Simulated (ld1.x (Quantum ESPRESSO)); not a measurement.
# Pseudopotential generation for I: PAW, PBE, part 2 of 2

Aim: build the potential from the settings below, then test how well it stands in for the atom: other configurations, scattering, ghost states and the plane-wave cutoff that it needs.

ld1.x (Quantum ESPRESSO) 7.5; PBE, scalar-relativistic. The steps go on from the part before.

### 3 Configuration tests

File I.test.in:

```
 &input
   title='I', zed=53., rel=1, dft='PBE', iswitch=2,
   config='[Kr] 4d10 5s1 5p6'
 /
 &test
   file_pseudo='I.UPF', nconf=8,
   configts(1)='4s2 4p6 4d10 5s1 5p6',
   configts(2)='4s2 4p6 4d10 5s2 5p5',
   configts(3)='4s2 4p6 4d10 5s2 5p4',
   configts(4)='4s2 4p6 4d10 5s2 5p3',
   configts(5)='4s2 4p6 4d10 5s2 5p2',
   configts(6)='4s2 4p6 4d10 5s2 5p4.5',
   configts(7)='4s2 4p6 4d10 5s2 5p5.3',
   configts(8)='4s2 4p5 4d10 5s2 5p5'
 /
```

Run with:

```
ld1.x < I.test.in > I.test.out
```

I.test.out, the pseudopotential blocks:

```text
     ---------------------- Testing the pseudopotential ----------------------

     I
     scalar relativistic calculation

     atomic number is 53.00   valence charge is 25.00
     dft =SLA  PW   PBX  PBC   lsd =0 sic =0 latt =0  beta=0.20 tr2=1.0E-14
     mesh =1247 r(mesh) =  99.95380 xmin = -7.00 dx = 0.01250

     n l     nl             e AE (Ry)        e PS (Ry)    De AE-PS (Ry)
     1 0     4S   1( 2.00)      -13.37449      -13.37385       -0.00064
     2 1     4P   1( 6.00)       -9.47631       -9.47574       -0.00057
     3 2     4D   1(10.00)       -3.79157       -3.79104       -0.00053
     2 0     5S   1( 1.00)       -1.33222       -1.33210       -0.00012
     3 1     5P   1( 6.00)       -0.55997       -0.55991       -0.00006

     eps = 3.8E-16  iter = 11

     Etot =  -14232.034993 Ry,   -7116.017496 Ha, -193636.700626 eV
     Etotps =  -902.204512 Ry,    -451.102256 Ha,  -12275.117718 eV

     Ekin =     761.189178 Ry,     380.594589 Ha,   10356.506371 eV
     Encl =   -1784.913038 Ry,    -892.456519 Ha,  -24284.979052 eV
     Ehrt =     483.437279 Ry,     241.718639 Ha,    6577.499261 eV
     Ecxc =    -361.917930 Ry,    -180.958965 Ha,   -4924.144298 eV
     (Ecc =     -32.393082 Ry,     -16.196541 Ha,    -440.730331 eV)

     ---------------------- End of pseudopotential test ----------------------

     ---------------------- Testing the pseudopotential ----------------------

     I
     scalar relativistic calculation

     atomic number is 53.00   valence charge is 25.00
     dft =SLA  PW   PBX  PBC   lsd =0 sic =0 latt =0  beta=0.20 tr2=1.0E-14
     mesh =1247 r(mesh) =  99.95380 xmin = -7.00 dx = 0.01250

     n l     nl             e AE (Ry)        e PS (Ry)    De AE-PS (Ry)
     1 0     4S   1( 2.00)      -13.27346      -13.27595        0.00249
     2 1     4P   1( 6.00)       -9.37618       -9.37764        0.00147
     3 2     4D   1(10.00)       -3.69545       -3.69887        0.00342
     2 0     5S   1( 2.00)       -1.27940       -1.28045        0.00105
     3 1     5P   1( 5.00)       -0.52079       -0.52066       -0.00013

     eps = 6.5E-15  iter = 14

     Etot =  -14232.800439 Ry,   -7116.400219 Ha, -193647.115053 eV
     Etotps =  -902.970558 Ry,    -451.485279 Ha,  -12285.540309 eV
     dEtot_ae =      -0.765446 Ry
     dEtot_ps =      -0.766046 Ry,   Delta E=       0.000600 Ry

     Ekin =     761.864059 Ry,     380.932030 Ha,   10365.688594 eV
     Encl =   -1788.302277 Ry,    -894.151138 Ha,  -24331.091986 eV
     Ehrt =     485.475293 Ry,     242.737647 Ha,    6605.227860 eV
     Ecxc =    -362.007634 Ry,    -181.003817 Ha,   -4925.364778 eV
     (Ecc =     -32.393082 Ry,     -16.196541 Ha,    -440.730331 eV)

     ---------------------- End of pseudopotential test ----------------------

     ---------------------- Testing the pseudopotential ----------------------

     I
     scalar relativistic calculation

     atomic number is 53.00   valence charge is 25.00
     dft =SLA  PW   PBX  PBC   lsd =0 sic =0 latt =0  beta=0.20 tr2=1.0E-14
     mesh =1247 r(mesh) =  99.95380 xmin = -7.00 dx = 0.01250

     n l     nl             e AE (Ry)        e PS (Ry)    De AE-PS (Ry)
     1 0     4S   1( 2.00)      -13.97663      -13.97921        0.00258
     2 1     4P   1( 6.00)      -10.07894      -10.08031        0.00137
     3 2     4D   1(10.00)       -4.39627       -4.39981        0.00354
     2 0     5S   1( 2.00)       -1.92933       -1.93042        0.00109
     3 1     5P   1( 4.00)       -1.12812       -1.12782       -0.00030

     eps = 7.5E-15  iter = 14

     Etot =  -14231.982320 Ry,   -7115.991160 Ha, -193635.983973 eV
     Etotps =  -902.152423 Ry,    -451.076212 Ha,  -12274.409022 eV
     dEtot_ae =       0.052673 Ry
     dEtot_ps =       0.052088 Ry,   Delta E=       0.000585 Ry

     Ekin =     760.947278 Ry,     380.473639 Ha,   10353.215146 eV
     Encl =   -1770.319452 Ry,    -885.159726 Ha,  -24086.423200 eV
     Ehrt =     468.637485 Ry,     234.318742 Ha,    6376.137804 eV
     Ecxc =    -361.417734 Ry,    -180.708867 Ha,   -4917.338772 eV
     (Ecc =     -32.393082 Ry,     -16.196541 Ha,    -440.730331 eV)

     ---------------------- End of pseudopotential test ----------------------

     ---------------------- Testing the pseudopotential ----------------------

     I
     scalar relativistic calculation

     atomic number is 53.00   valence charge is 25.00
     dft =SLA  PW   PBX  PBC   lsd =0 sic =0 latt =0  beta=0.20 tr2=1.0E-14
     mesh =1247 r(mesh) =  99.95380 xmin = -7.00 dx = 0.01250

     n l     nl             e AE (Ry)        e PS (Ry)    De AE-PS (Ry)
     1 0     4S   1( 2.00)      -14.77297      -14.77588        0.00291
     2 1     4P   1( 6.00)      -10.87440      -10.87577        0.00137
     3 2     4D   1(10.00)       -5.18798       -5.19188        0.00390
     2 0     5S   1( 2.00)       -2.64620       -2.64741        0.00122
     3 1     5P   1( 3.00)       -1.79929       -1.79873       -0.00056

     eps = 8.0E-17  iter = 13

     Etot =  -14230.523651 Ry,   -7115.261826 Ha, -193616.137782 eV
     Etotps =  -900.693790 Ry,    -450.346895 Ha,  -12254.563308 eV
     dEtot_ae =       1.511341 Ry
     dEtot_ps =       1.510721 Ry,   Delta E=       0.000620 Ry

     Ekin =     759.284364 Ry,     379.642182 Ha,   10330.590055 eV
     Encl =   -1749.604941 Ry,    -874.802470 Ha,  -23804.587909 eV
     Ehrt =     450.368243 Ry,     225.184122 Ha,    6127.572113 eV
     Ecxc =    -360.741458 Ry,    -180.370729 Ha,   -4908.137568 eV
     (Ecc =     -32.393082 Ry,     -16.196541 Ha,    -440.730331 eV)

     ---------------------- End of pseudopotential test ----------------------

     ---------------------- Testing the pseudopotential ----------------------

     I
     scalar relativistic calculation

     atomic number is 53.00   valence charge is 25.00
     dft =SLA  PW   PBX  PBC   lsd =0 sic =0 latt =0  beta=0.20 tr2=1.0E-14
     mesh =1247 r(mesh) =  99.95380 xmin = -7.00 dx = 0.01250

     n l     nl             e AE (Ry)        e PS (Ry)    De AE-PS (Ry)
     1 0     4S   1( 2.00)      -15.64677      -15.65036        0.00360
     2 1     4P   1( 6.00)      -11.74675      -11.74827        0.00152
     3 2     4D   1(10.00)       -6.05451       -6.05912        0.00461
     2 0     5S   1( 2.00)       -3.41498       -3.41643        0.00145
     3 1     5P   1( 2.00)       -2.52054       -2.51961       -0.00094

     eps = 4.3E-15  iter = 14

     Etot =  -14228.368071 Ry,   -7114.184035 Ha, -193586.809613 eV
     Etotps =  -898.538352 Ry,    -449.269176 Ha,  -12225.237083 eV
     dEtot_ae =       3.666922 Ry
     dEtot_ps =       3.666159 Ry,   Delta E=       0.000763 Ry

     Ekin =     756.812018 Ry,     378.406009 Ha,   10296.952064 eV
     Encl =   -1726.499560 Ry,    -863.249780 Ha,  -23490.223191 eV
     Ehrt =     431.153737 Ry,     215.576868 Ha,    5866.145432 eV
     Ecxc =    -360.004547 Ry,    -180.002273 Ha,   -4898.111388 eV
     (Ecc =     -32.393082 Ry,     -16.196541 Ha,    -440.730331 eV)

     ---------------------- End of pseudopotential test ----------------------

     ---------------------- Testing the pseudopotential ----------------------

     I
     scalar relativistic calculation

     atomic number is 53.00   valence charge is 25.00
     dft =SLA  PW   PBX  PBC   lsd =0 sic =0 latt =0  beta=0.20 tr2=1.0E-14
     mesh =1247 r(mesh) =  99.95380 xmin = -7.00 dx = 0.01250

     n l     nl             e AE (Ry)        e PS (Ry)    De AE-PS (Ry)
     1 0     4S   1( 2.00)      -13.61202      -13.61453        0.00251
     2 1     4P   1( 6.00)       -9.71458       -9.71599        0.00141
     3 2     4D   1(10.00)       -4.03310       -4.03655        0.00346
     2 0     5S   1( 2.00)       -1.59469       -1.59575        0.00106
     3 1     5P   1( 4.50)       -0.81530       -0.81509       -0.00021

     eps = 7.3E-16  iter = 10

     Etot =  -14232.467336 Ry,   -7116.233668 Ha, -193642.582956 eV
     Etotps =  -902.637445 Ry,    -451.318723 Ha,  -12281.008078 eV
     dEtot_ae =      -0.432343 Ry
     dEtot_ps =      -0.432933 Ry,   Delta E=       0.000590 Ry

     Ekin =     761.494124 Ry,     380.747062 Ha,   10360.655364 eV
     Encl =   -1779.682837 Ry,    -889.841419 Ha,  -24213.818536 eV
     Ehrt =     477.276766 Ry,     238.638383 Ha,    6493.681213 eV
     Ecxc =    -361.725498 Ry,    -180.862749 Ha,   -4921.526120 eV
     (Ecc =     -32.393082 Ry,     -16.196541 Ha,    -440.730331 eV)

     ---------------------- End of pseudopotential test ----------------------

     ---------------------- Testing the pseudopotential ----------------------

     I
     scalar relativistic calculation

     atomic number is 53.00   valence charge is 25.00
     dft =SLA  PW   PBX  PBC   lsd =0 sic =0 latt =0  beta=0.20 tr2=1.0E-14
     mesh =1247 r(mesh) =  99.95380 xmin = -7.00 dx = 0.01250

     n l     nl             e AE (Ry)        e PS (Ry)    De AE-PS (Ry)
     1 0     4S   1( 2.00)      -13.08460      -13.08710        0.00250
     2 1     4P   1( 6.00)       -9.18736       -9.18887        0.00150
     3 2     4D   1(10.00)       -3.50690       -3.51033        0.00343
     2 0     5S   1( 2.00)       -1.10122       -1.10226        0.00104
     3 1     5P   1( 5.30)       -0.35438       -0.35429       -0.00009

     eps = 4.1E-15  iter = 23

     Etot =  -14232.931472 Ry,   -7116.465736 Ha, -193648.897846 eV
     Etotps =  -903.101588 Ry,    -451.550794 Ha,  -12287.323066 eV
     dEtot_ae =      -0.896479 Ry
     dEtot_ps =      -0.897077 Ry,   Delta E=       0.000597 Ry

     Ekin =     762.006066 Ry,     381.003033 Ha,   10367.620691 eV
     Encl =   -1793.076821 Ry,    -896.538410 Ha,  -24396.052971 eV
     Ehrt =     490.131430 Ry,     245.065715 Ha,    6668.577821 eV
     Ecxc =    -362.162263 Ry,    -181.081131 Ha,   -4927.468607 eV
     (Ecc =     -32.393082 Ry,     -16.196541 Ha,    -440.730331 eV)

     ---------------------- End of pseudopotential test ----------------------

     ---------------------- Testing the pseudopotential ----------------------

     I
     scalar relativistic calculation

     atomic number is 53.00   valence charge is 25.00
     dft =SLA  PW   PBX  PBC   lsd =0 sic =0 latt =0  beta=0.20 tr2=1.0E-14
     mesh =1247 r(mesh) =  99.95380 xmin = -7.00 dx = 0.01250

     n l     nl             e AE (Ry)        e PS (Ry)    De AE-PS (Ry)
     1 0     4S   1( 2.00)      -14.64197      -14.63858       -0.00339
     2 1     4P   1( 5.00)      -10.71152      -10.70856       -0.00297
     3 2     4D   1(10.00)       -4.95516       -4.94907       -0.00609  !
     2 0     5S   1( 2.00)       -2.09515       -2.09324       -0.00191
     3 1     5P   1( 5.00)       -1.23657       -1.23642       -0.00016

     eps = 3.0E-15  iter = 17

     Etot =  -14222.775261 Ry,   -7111.387630 Ha, -193510.715557 eV
     Etotps =  -892.938970 Ry,    -446.469485 Ha,  -12149.053606 eV
     dEtot_ae =       9.259732 Ry
     dEtot_ps =       9.265541 Ry,   Delta E=      -0.005810 Ry

     Ekin =     748.096055 Ry,     374.048028 Ha,   10178.365355 eV
     Encl =   -1738.133388 Ry,    -869.066694 Ha,  -23648.509478 eV
     Ehrt =     457.241624 Ry,     228.620812 Ha,    6221.089215 eV
     Ecxc =    -360.143262 Ry,    -180.071631 Ha,   -4899.998698 eV
     (Ecc =     -32.393082 Ry,     -16.196541 Ha,    -440.730331 eV)

     ---------------------- End of pseudopotential test ----------------------
```

The tests as a table, with energies relative to 4s2 4p6 4d10 5s1 5p6.

```tsv
valence configuration	charge	ΔE all-electron (eV)	error AE − PS (meV)
4s2 4p6 4d10 5s2 5p5	0	-10.414	+8.2
4s2 4p6 4d10 5s2 5p4	+1	0.717	+8.0
4s2 4p6 4d10 5s2 5p3	+2	20.563	+8.4
4s2 4p6 4d10 5s2 5p2	+3	49.891	+10
4s2 4p6 4d10 5s2 5p4.5	+0.5	-5.882	+8.0
4s2 4p6 4d10 5s2 5p5.3	-0.3	-12.197	+8.1
4s2 4p5 4d10 5s2 5p5	+1	125.985	-79
```

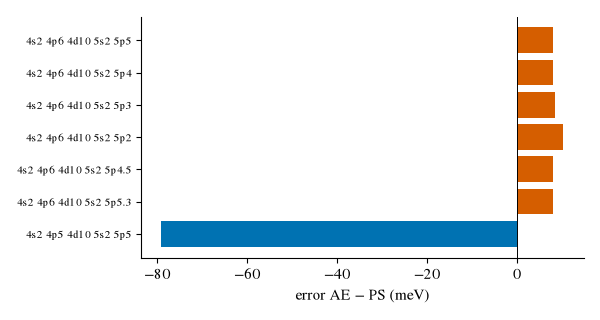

Error of the potential in each test configuration.

### 4 Logarithmic derivatives

Taken from the files of the generation run. The phase is arctan(r·u′/u) with u = r·R, unwrapped, with energies in Ry. A pole is an energy at which the radial function vanishes at the test radius. The pseudo phase is shifted by a multiple of π to meet the all-electron one at the reference energy. Levels narrower than the energy grid can be missing from the poles. The last column is the largest difference on the grid between −1 and +1 Ry.

| channel | radius (bohr) | reference (Ry) | poles AE | poles PS | window around the reference with phases within 0.05 rad (Ry) | largest difference near zero (rad) |
| --- | --- | --- | --- | --- | --- | --- |
| s | 1.61 | -1.33 | -13.21 | -13.21 | the whole range | 0.005 |
| p | 1.61 | -0.56 | -9.17 | -9.17 | the whole range | 0.005 |
| d | 1.61 | -3.79 | -3.03 | -3.03 | the whole range | 0.001 |

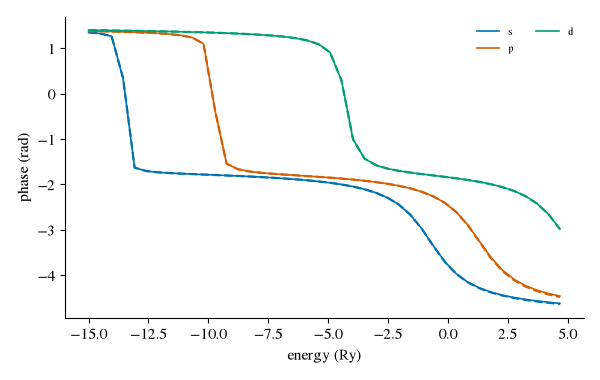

Phases by channel: all-electron solid, pseudo dashed.

### 5 Plane-wave convergence, by spherical Bessel functions

This step uses the generator's waves and projectors in a separate script. Basis: spherical Bessel functions vanishing at 20 bohr, q² up to the cutoff; potential fixed at the reference.

All-electron valence levels (Ry): 4s -13.3745, 5s -1.3322, 4p -9.4763, 5p -0.5600, 4d -3.7916. The lowest levels of each channel (Ry) by cutoff; the last column sums, over occupied levels, occupation times the distance from the level at 400 Ry. A positive value at high cutoff is not a bound level.

| cutoff (Ry) | s #1 | s #2 | p #1 | p #2 | d #1 | f #1 | Σ f·Δε (mRy) |
| --- | --- | --- | --- | --- | --- | --- | --- |
| 8 | -10.5181 | -0.7032 | -4.9834 | -0.1012 | -0.4083 | 0.1158 | 69885.7 |
| 21 | -13.0246 | -1.1781 | -8.7638 | -0.3503 | -2.8984 | 0.1158 | 15319.7 |
| 40 | -13.3675 | -1.3093 | -9.4338 | -0.4608 | -3.7671 | 0.1158 | 1133.6 |
| 70 | -13.3738 | -1.3314 | -9.4749 | -0.5441 | -3.7907 | 0.1158 | 115.7 |
| 100 | -13.3745 | -1.3322 | -9.4762 | -0.5593 | -3.7914 | 0.1158 | 7.6 |
| 110 | -13.3745 | -1.3322 | -9.4762 | -0.5593 | -3.7915 | 0.1158 | 6.8 |
| 160 | -13.3746 | -1.3323 | -9.4763 | -0.5599 | -3.7916 | 0.1158 | 1.0 |
| 200 | -13.3746 | -1.3323 | -9.4764 | -0.5600 | -3.7916 | 0.1158 | 0.5 |
| 400 | -13.3746 | -1.3323 | -9.4764 | -0.5600 | -3.7916 | 0.1158 | 0.0 |

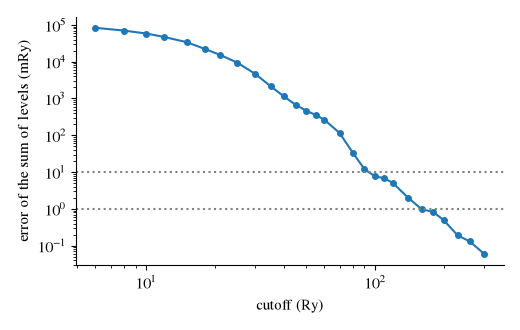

Occupation-weighted error of the valence levels against the cutoff; the dotted lines mark 10 and 1 mRy.

The sum stays within 10 mRy from 100 Ry and within 1 mRy from 160 Ry. The sum leaves out empty levels, which can need more. Ghost test: no level below the all-electron spectrum of its channel (s, p, d, f tested).

### 6 Summary of results

The summary covers parts 1 to 2.

```
                                                quantity                              value
               cutoffs for 10 and 1 mRy, occupied levels                  100 Ry and 160 Ry
                                            bound ghosts                         none found
                            largest test error (AE − PS)  -79 meV, for 4s2 4p5 4d10 5s2 5p5
largest phase difference near zero energy, channels read                          0.005 rad
         lowest eigenvalue of the overlap (Bessel basis)                          0.120 (p)
```

**Reading.** The worst unpolarised test, 4s2 4p5 4d10 5s2 5p5, is off by 79 meV on 126.0 eV; by total energies transferability rates as fair. That test lies far up in energy; among those under 40 eV, nearer to bonding, the largest error is 8.4 meV. By its cutoff, 100 Ry for the looser tolerance, it is hard. The slowest occupied level is 5p: taken alone it needs 100 Ry to come within 1 mRy, against 80 Ry for 4p. The Bessel-basis test finds no level below the valence levels. Near zero energy the phases of the channels with partial waves agree within 0.005 rad.

Timing: the run behind this needed 3.3 s of wall time on one thread of Intel Xeon Platinum 8488C. The machine was shared, so the time is rough.
